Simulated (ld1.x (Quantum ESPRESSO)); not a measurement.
Ga: pseudopotential generation

- system: gallium (Ga, Z = 31), core [Ar], reference valence 3d10 4s2 4p1, valence charge 13.
- method: RRKJ potential, PBE, scalar-relativistic, made with ld1.x (Quantum ESPRESSO) 7.5

**Outcome**

- outcome: ended with an error
- hardware: 1 CPU thread, shared host

**What went wrong**

The generator stopped with the message “compute_phi: phi has nodes before r_c”. In words: the RRKJ expansion in Bessel functions gave a pseudo-wave with a node inside its radius.

**Input file**
```
 &input
   title='Ga', zed=31., rel=1, dft='PBE', iswitch=3,
   config='[Ar] 3d10 4s2 4p1',
   nld=3, rlderiv=2.05, eminld=-3.0, emaxld=5.0, deld=0.02
 /
 &inputp
   pseudotype=2, tm=.false., lloc=-1, rcloc=1.45,
   nlcc=.true., new_core_ps=.true.,
   file_pseudopw='Ga.UPF', file_wfcaegen='ae.wfc', file_wfcncgen='nc.wfc', file_beta='beta', file_chi='chi'
 /
3
4S  1  0   2.00   0.00  1.75  1.75  0.0
4P  2  1   1.00   0.00  1.90  1.90  0.0
3D  3  2  10.00   0.00  1.00  1.00  0.0
 &test
   configts(1)='3d10 4s2 4p1'
 /
```

Command:
```bash
ld1.x < Ga.in > Ga.out
```

**The program's output**
```
     Program LD1 v.7.5
     --------------------------- All-electron run ----------------------------

     Ga
     scalar relativistic calculation

     atomic number is 31.00
     dft =PBE   lsd =0 sic =0 latt =0  beta=0.20 tr2=1.0E-14
     Exchange-correlation= PBE
                           (   1   4   3   4   0   0   0)
     mesh =1205 r(mesh) = 101.09016 a.u. xmin = -7.00 dx = 0.01250
     1 Ry =  13.60569312 eV, c = 137.03599908

     n l     nl                  e(Ry)          e(Ha)          e(eV)
     1 0     1S 1( 2.00)      -751.8885      -375.9443    -10229.9645
     2 0     2S 1( 2.00)       -92.7792       -46.3896     -1262.3250
     2 1     2P 1( 6.00)       -80.7630       -40.3815     -1098.8366
     3 0     3S 1( 2.00)       -10.8870        -5.4435      -148.1258
     3 1     3P 1( 6.00)        -7.2660        -3.6330       -98.8592
     3 2     3D 1(10.00)        -1.4078        -0.7039       -19.1544
     4 0     4S 1( 2.00)        -0.6577        -0.3288        -8.9483
     4 1     4P 1( 1.00)        -0.1896        -0.0948        -2.5791

     final scf error:  1.8E-15 reached in  28 iterations

     Etot =   -3887.879138 Ry,   -1943.939569 Ha,  -52897.290452 eV

     Ekin =    3953.977613 Ry,    1976.988806 Ha,   53796.606017 eV
     Encl =   -9369.232565 Ry,   -4684.616282 Ha, -127474.903073 eV
     Eh   =    1678.315257 Ry,     839.157629 Ha,   22834.642352 eV
     Exc  =    -150.939443 Ry,     -75.469722 Ha,   -2053.635748 eV

     normalization and overlap integrals

     s(1S/1S) =  1.000000  <r> =   0.0486  <r2> =    0.0032  r(max) =   0.0319
     s(2S/2S) =  1.000000  <r> =   0.2178  <r2> =    0.0560  r(max) =   0.1833
     s(2P/2P) =  1.000000  <r> =   0.1907  <r2> =    0.0446  r(max) =   0.1464
     s(3S/3S) =  1.000000  <r> =   0.6518  <r2> =    0.4906  r(max) =   0.5647
     s(3P/3P) =  1.000000  <r> =   0.6791  <r2> =    0.5442  r(max) =   0.5647
     s(3D/3D) =  1.000000  <r> =   0.8106  <r2> =    0.8629  r(max) =   0.5305
     s(4S/4S) =  1.000000  <r> =   2.3423  <r2> =    6.3902  r(max) =   1.8984
     s(4P/4P) =  1.000000  <r> =   3.4262  <r2> =   14.2371  r(max) =   2.5307

     ------------------------ End of All-electron run ------------------------

     --------------------- Generating NC pseudopotential ---------------------

      Generating local potential from pseudized AE potential:
      Matching radius rcloc =   1.4500

      Local pseudo, rcloc= 1.442 Estimated cut-off energy=    11.86 Ry

      Computing core charge for nlcc:

       r > 0.31 : true rho core
      Core charge pseudized with two Bessel functions
      Integrated core pseudo-charge :  14.62

      Wfc   4S  rcut= 1.761  Estimated cut-off energy=       39.44 Ry
     l=   0 Node at 0.46814032
      This function has    1 nodes for 0 < r <    1.761

 %%%%%%%%%%%%%%%%%%%%%%%%%%%%%%%%%%%%%%%%%%%%%%%%%%%%%%%%%%%%%%%%%%%%%%%%%%%%%%
     Error in routine compute_phi (1):
     phi has nodes before r_c
 %%%%%%%%%%%%%%%%%%%%%%%%%%%%%%%%%%%%%%%%%%%%%%%%%%%%%%%%%%%%%%%%%%%%%%%%%%%%%%

     stopping ...
```

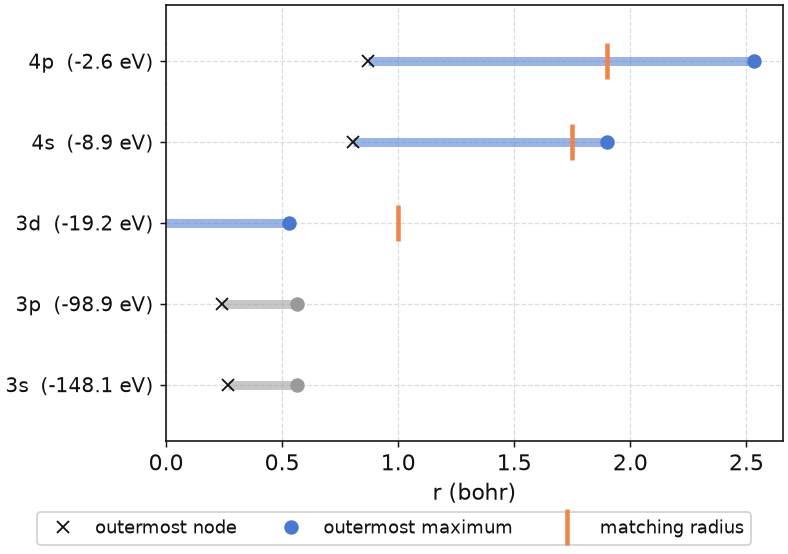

*Outer shells of the all-electron reference atom: each bar runs from the outermost node (or the nucleus) to the outermost maximum of u(r); the tick is the radius chosen for the pseudo-wave. Shells without a tick have no pseudo-wave of their own. Levels, nodes and maxima are from ld1.x, scalar-relativistic.*

- Radii against the shells: 3d: 1.00 bohr, outside the maximum; 4s: 1.75 bohr, between node and maximum; 4p: 1.90 bohr, between node and maximum.

Cost: the calculation behind this lasted 0.1 s of wall time on one thread (processor not recorded).
